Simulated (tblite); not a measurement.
**B₄H₁₀: saddle-point search**

- system: B₄H₁₀ (arachno-B4H10)
- method: GFN2-xTB saddle search (eigenvector following) and harmonic vibrations, gas phase (tblite 0.8.0)

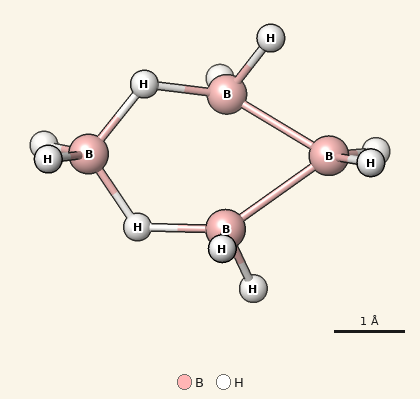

The structure as given in the input (ball-and-stick view, seen at a tilt). Bond lengths as drawn: B–B 1.75 to 1.83 Å and B–H 1.17 to 1.32 Å.

### The input
```
{"job": {"xc": "GFN2-xTB", "basis": "xTB", "kind": "saddle"}, "charge": 0, "multiplicity": 1}
B      0.446129     0.557394     1.531982
B     -0.834548    -0.106795     0.544247
B     -0.492112    -0.697722    -1.543090
B      0.968472     0.385877    -0.215627
H      1.274697     0.025533     2.169777
H     -0.911911    -0.773637     1.539544
H      0.009914    -1.682151    -1.946708
H      1.843701    -0.405199    -0.212772
H     -1.714166     0.660421     0.390688
H      1.301609     1.517718    -0.321058
H     -0.960912    -1.011894    -0.380590
H      0.390080     0.208397    -1.384056
H      0.017255     1.531634     2.027480
H     -1.338209    -0.209574    -2.199817
```

The first line tells a small driver script what to run in tblite; the rest is the geometry in Å.

Run as:
```bash
OMP_NUM_THREADS=1 python <driver script> task.json out
```

### Output
```
step      E/eV     max force
  0    -271.32289   0.0442
  1    -271.31221   0.0475
  2    -271.31035   0.0326
  3    -271.31069   0.0136
  4    -271.31075   0.0037
lowest wavenumbers (cm-1): -158.4 282.7 320.5 334.0 426.7 445.7
```

### Trajectory as extended XYZ (Å, eV, eV/Å), 5 frames, from step=0 to step=4
```
14
Properties=species:S:1:pos:R:3:forces:R:3 step=0 energy=-271.32289
B     0.4461    0.5574    1.5320    0.0180  -0.0390   0.0070
B    -0.8345   -0.1068    0.5442   -0.0180   0.0210  -0.0160
B    -0.4921   -0.6977   -1.5431    0.0010   0.0060   0.0040
B     0.9685    0.3859   -0.2156    0.0000   0.0100  -0.0020
H     1.2747    0.0255    2.1698   -0.0250  -0.0350  -0.0100
H    -0.9119   -0.7736    1.5395   -0.0070   0.0200   0.0050
H     0.0099   -1.6822   -1.9467    0.0100  -0.0070   0.0140
H     1.8437   -0.4052   -0.2128    0.0000   0.0340   0.0040
H    -1.7142    0.6604    0.3907    0.0050   0.0120  -0.0130
H     1.3016    1.5177   -0.3211    0.0000   0.0170  -0.0310
H    -0.9609   -1.0119   -0.3806    0.0100  -0.0020   0.0110
H     0.3901    0.2084   -1.3841   -0.0040  -0.0010   0.0000
H     0.0173    1.5316    2.0275    0.0110  -0.0120   0.0170
H    -1.3382   -0.2096   -2.1998   -0.0010  -0.0230   0.0100
14
Properties=species:S:1:pos:R:3:forces:R:3 step=1 energy=-271.31221
B     0.4709    0.6112    1.5015   -0.0240  -0.0260   0.0120
B    -0.8476   -0.1395    0.5762    0.0110  -0.0030  -0.0100
B    -0.4916   -0.6822   -1.5437    0.0040  -0.0050  -0.0050
B     0.9709    0.3531   -0.2098   -0.0100   0.0010  -0.0020
H     1.2888    0.0948    2.1659   -0.0050  -0.0040  -0.0060
H    -0.9593   -0.8597    1.5222    0.0280   0.0370  -0.0100
H     0.0233   -1.6535   -1.9636   -0.0030   0.0020   0.0050
H     1.8254   -0.4590   -0.2175   -0.0060   0.0200   0.0010
H    -1.7274    0.6281    0.4219    0.0040   0.0020   0.0030
H     1.3357    1.4833   -0.2721   -0.0120  -0.0150   0.0080
H    -0.9516   -1.0113   -0.3909   -0.0020   0.0080   0.0050
H     0.3802    0.2402   -1.3727    0.0060  -0.0070   0.0030
H     0.0246    1.5879    1.9762    0.0090  -0.0050  -0.0040
H    -1.3422   -0.1934   -2.1935    0.0000  -0.0040   0.0010
14
Properties=species:S:1:pos:R:3:forces:R:3 step=2 energy=-271.31035
B     0.4711    0.6421    1.4883    0.0100   0.0120  -0.0080
B    -0.8462   -0.1614    0.5852    0.0180   0.0080   0.0000
B    -0.4938   -0.6679   -1.5496   -0.0020  -0.0040   0.0000
B     0.9703    0.3256   -0.2015   -0.0050   0.0120   0.0040
H     1.2974    0.1564    2.1670   -0.0240  -0.0010  -0.0130
H    -0.9441   -0.8956    1.5176    0.0020  -0.0040   0.0010
H     0.0148   -1.6337   -1.9896   -0.0040   0.0050   0.0040
H     1.8080   -0.5035   -0.2101   -0.0100   0.0210   0.0040
H    -1.7366    0.5970    0.4440    0.0060  -0.0020   0.0020
H     1.3632    1.4504   -0.2371   -0.0160  -0.0270   0.0090
H    -0.9466   -1.0155   -0.3987   -0.0020   0.0080  -0.0040
H     0.3837    0.2498   -1.3694    0.0090  -0.0070   0.0080
H     0.0057    1.6215    1.9394    0.0140  -0.0190  -0.0110
H    -1.3469   -0.1652   -2.1856    0.0040  -0.0040   0.0040
14
Properties=species:S:1:pos:R:3:forces:R:3 step=3 energy=-271.31069
B     0.4751    0.6424    1.4862   -0.0110   0.0010   0.0030
B    -0.8457   -0.1616    0.5868    0.0050  -0.0050   0.0030
B    -0.4938   -0.6698   -1.5491   -0.0020   0.0000  -0.0010
B     0.9677    0.3277   -0.2014   -0.0060  -0.0070  -0.0030
H     1.2935    0.1489    2.1669    0.0010  -0.0020   0.0010
H    -0.9476   -0.9026    1.5138    0.0060   0.0100  -0.0070
H     0.0110   -1.6387   -1.9855    0.0020  -0.0020   0.0000
H     1.8127   -0.4926   -0.2066    0.0060  -0.0080  -0.0010
H    -1.7340    0.5995    0.4482    0.0000  -0.0010   0.0020
H     1.3496    1.4545   -0.2368    0.0020   0.0080   0.0050
H    -0.9518   -1.0110   -0.4009   -0.0010   0.0020   0.0020
H     0.3892    0.2427   -1.3688   -0.0030   0.0030  -0.0060
H     0.0158    1.6241    1.9358    0.0000   0.0010   0.0000
H    -1.3418   -0.1634   -2.1886    0.0000   0.0000   0.0000
14
Properties=species:S:1:pos:R:3:forces:R:3 step=4 energy=-271.31075
B     0.4741    0.6437    1.4860   -0.0010   0.0020  -0.0030
B    -0.8449   -0.1621    0.5867    0.0020   0.0000   0.0020
B    -0.4938   -0.6690   -1.5496    0.0000   0.0000   0.0000
B     0.9671    0.3259   -0.2014   -0.0010   0.0010  -0.0010
H     1.2933    0.1515    2.1667    0.0000  -0.0010   0.0010
H    -0.9442   -0.9029    1.5136    0.0000   0.0010  -0.0010
H     0.0122   -1.6376   -1.9856    0.0010  -0.0010  -0.0010
H     1.8106   -0.4966   -0.2072    0.0000   0.0000   0.0000
H    -1.7344    0.5982    0.4499    0.0000  -0.0010   0.0000
H     1.3521    1.4524   -0.2334    0.0000  -0.0020   0.0010
H    -0.9520   -1.0106   -0.4013    0.0000   0.0010   0.0000
H     0.3880    0.2452   -1.3699    0.0000   0.0010   0.0010
H     0.0143    1.6257    1.9345   -0.0010   0.0000   0.0000
H    -1.3424   -0.1639   -2.1891   -0.0010   0.0000   0.0000
```

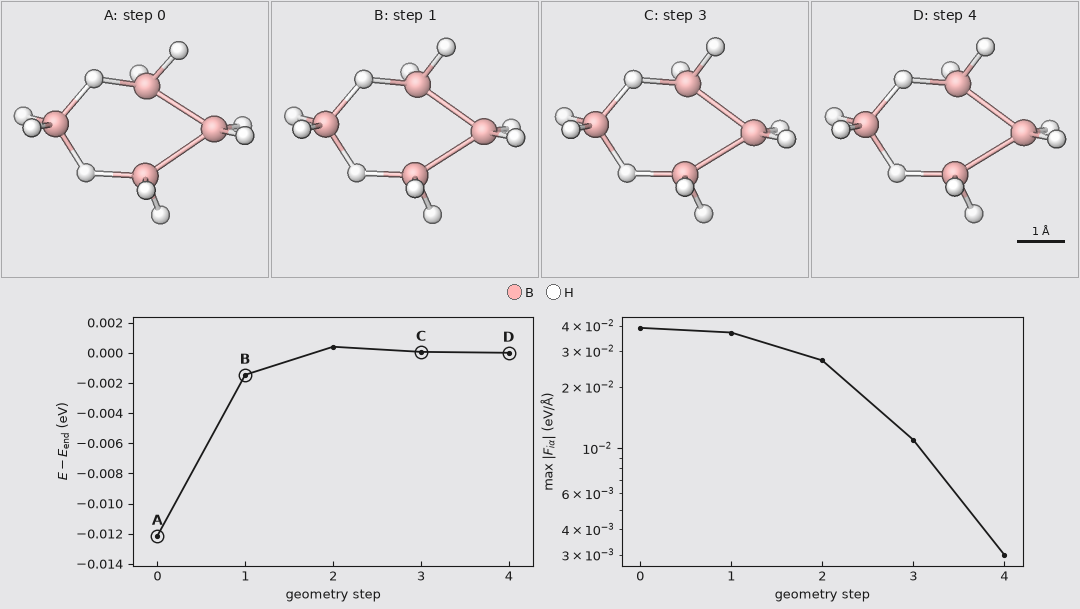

Frames of the saddle-point search (ball-and-stick view, seen at a tilt) above the curves, on which the letters mark them (steps are counted from 0).

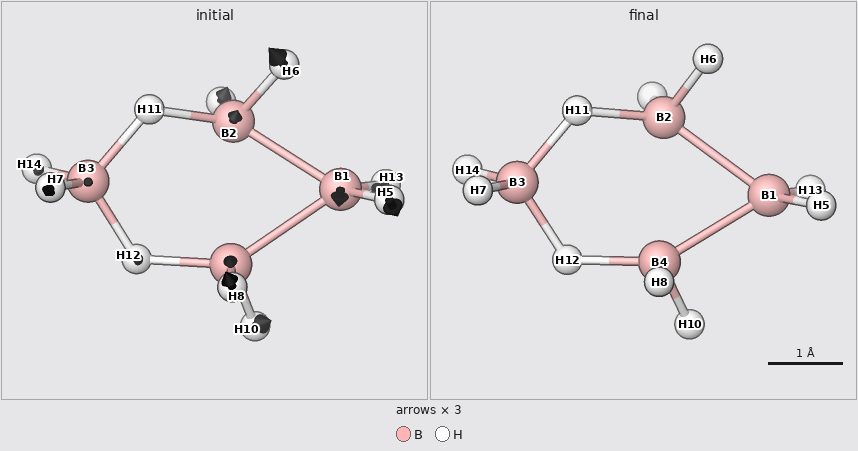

Before (left) and after (right) the saddle-point search, at one scale (ball-and-stick view, seen at a tilt). The black arrows give the displacements, magnified 3 times. The energy rises by 0.012 eV in 4 geometry steps. The largest force component goes from 0.039 to 0.003 eV/Å. The largest moves after the best rigid fit, 0.14 Å, are those of H6 and H13. Largest moves by element: H 0.14 Å, B 0.10 Å. Among the contacts that change: B1–B4 1.832 → 1.786 Å, B1–B2 1.748 → 1.788 Å, B2–H6 1.201 → 1.191 Å, B3–H11 1.292 → 1.283 Å. Among the angles that change: B1–B2–H6 77.9° → 87.2°, B1–B4–H10 94.3° → 86.9°, B1–B4–H8 105.8° → 109.1°. (Atoms are counted from 1 in the order of the input.)

### Results in brief

```csv
quantity,value
outcome,converged
total energy,−271.3107 eV
point group,C2
hardware,"1 CPU thread, shared host"
wall time,1.6 s
peak memory,0.18 GiB
```

Hardware used: one thread of Intel Xeon Platinum 8259CL. The machine was shared with other jobs.
